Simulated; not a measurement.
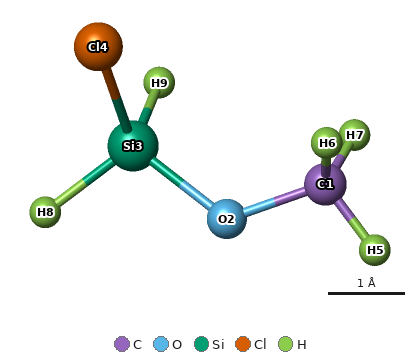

**Figure 1.** The structure as given in the input (ball-and-stick view, seen at a tilt; atoms are numbered from 1 in the order of the input). Bond lengths as drawn: Cl–Si 2.06 Å, C–H 1.09 to 1.10 Å, C–O 1.41 Å, H–Si 1.47 to 1.48 Å and O–Si 1.63 Å.

# Two runs on CH₅ClOSi

System: CH₅ClOSi, SMILES CO[SiH2]Cl.
Method of the first run: RKS PBE0-D4/def2-TZVPP.

The geometry comes from this level: PBE0-D4/def2-TZVP. Text and figures count atoms from 1; the logs count them from 0 in places.

## Input file, the first run
```yaml
crystal:
  periodic: [false, false, false]
  atoms:
    - {symbol: C, position_ang: [-0.840996, 0.987355, 0.446962]}
    - {symbol: O, position_ang: [0.418213, 0.685475, -0.117201]}
    - {symbol: Si, position_ang: [0.891229, -0.804857, -0.562558]}
    - {symbol: Cl, position_ang: [0.958083, -2.072582, 1.056271]}
    - {symbol: H, position_ang: [-0.939892, 2.072450, 0.489686]}
    - {symbol: H, position_ang: [-0.920763, 0.584017, 1.460604]}
    - {symbol: H, position_ang: [-1.659148, 0.583587, -0.159737]}
    - {symbol: H, position_ang: [2.251459, -0.671672, -1.115304]}
    - {symbol: H, position_ang: [-0.069584, -1.410074, -1.515824]}
basis:
  gaussian: {orbitals: def2-TZVPP}
hamiltonian: {xc: pbe0, dispersion: d4}
output: {orbitals: {seedname: orbitals}}
```

Hardware: 2 CPU threads, shared host.

## Output (the first run)
```
Functional definition: PBE0
  parameter a = 0.25
  parameter kappa = 0.804
  parameter beta = 0.06672455060314922
  exchange = (1 - a)*pbe_x(kappa = kappa, mu = beta*pi^2/3) + a*exact_x
  correlation = pbe_c(beta = beta)
1242 factors; their error is unknown
mean field evaluation 1: about -23554.4605 eV, gradient 4.9e1 eV
mean field evaluation 2: about -23548.0967 eV, gradient 7.6e1 eV
mean field evaluation 4: about -23558.9834 eV, gradient 3.2e0 eV
mean field evaluation 8: about -23559.0011 eV, gradient 3.1e-2 eV
mean field evaluation 16: about -23559.0479 eV, gradient 4.7e-5 eV
mean field -23559.04786312 eV, -865.7790400734 hartree, gradient 4.7e-5 eV, S^2 0.000000; 0 other end points of the search recorded, 0 dependent functions left out
reference -23559.04789475 eV, -865.7790412357 hartree; 25, 25 occupied and 191, 191 virtual orbitals, 1242 factors
Total energy: -23559.20139729 eV, -865.7846823503 hartree
```

For the second run the input was changed thus:
```diff
-  gaussian: {orbitals: def2-TZVPP}
+  gaussian: {orbitals: def2-SVP}
```

Predict how the results change.

The total energy of the second run is 254.2 kcal/mol higher, which measures the change of settings and not a stability. The HOMO goes from −8.66 to −8.54 eV. The LUMO goes from 0.49 to 1.02 eV. The basis functions go from 216 to 89.

## Output (the second run)
```
Functional definition: PBE0
  parameter a = 0.25
  parameter kappa = 0.804
  parameter beta = 0.06672455060314922
  exchange = (1 - a)*pbe_x(kappa = kappa, mu = beta*pi^2/3) + a*exact_x
  correlation = pbe_c(beta = beta)
856 factors; integrals over basis functions are off by at most 1.5e-3 eV
mean field evaluation 1: about -23544.5476 eV, gradient 4.1e1 eV
mean field evaluation 2: about -23540.4454 eV, gradient 6.2e1 eV
mean field evaluation 4: about -23547.8932 eV, gradient 2.3e0 eV
mean field evaluation 8: about -23548.0261 eV, gradient 1.3e-1 eV
mean field evaluation 16: about -23548.0261 eV, gradient 1.2e-5 eV
mean field -23548.02613984 eV, -865.3739992136 hartree, gradient 1.2e-5 eV, S^2 0.000000; 0 other end points of the search recorded, 0 dependent functions left out
reference -23548.02616469 eV, -865.3740001269 hartree; 25, 25 occupied and 64, 64 virtual orbitals, 856 factors
Total energy: -23548.17966724 eV, -865.3796412415 hartree
```

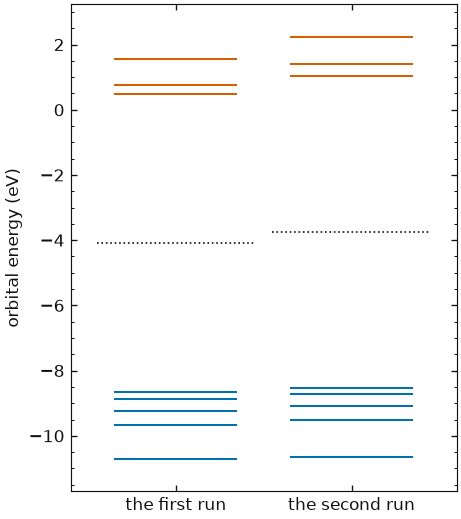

**Figure 2.** The five highest filled and three lowest empty orbital energies of the two runs; the dotted lines part filled from empty levels. The HOMO–LUMO gap is 9.15 eV in the first run and 9.56 eV in the second run.

## The two runs side by side

| quantity | the first run | the second run |
| --- | --- | --- |
| outcome | converged | converged |
| total energy (hartree) | −865.784682 | −865.379641 |
| HOMO (eV) | −8.66 | −8.54 |
| LUMO (eV) | 0.49 | 1.02 |
| basis functions | 216 | 89 |
| wall time (shared host) | 5.5 s | 1.1 s |
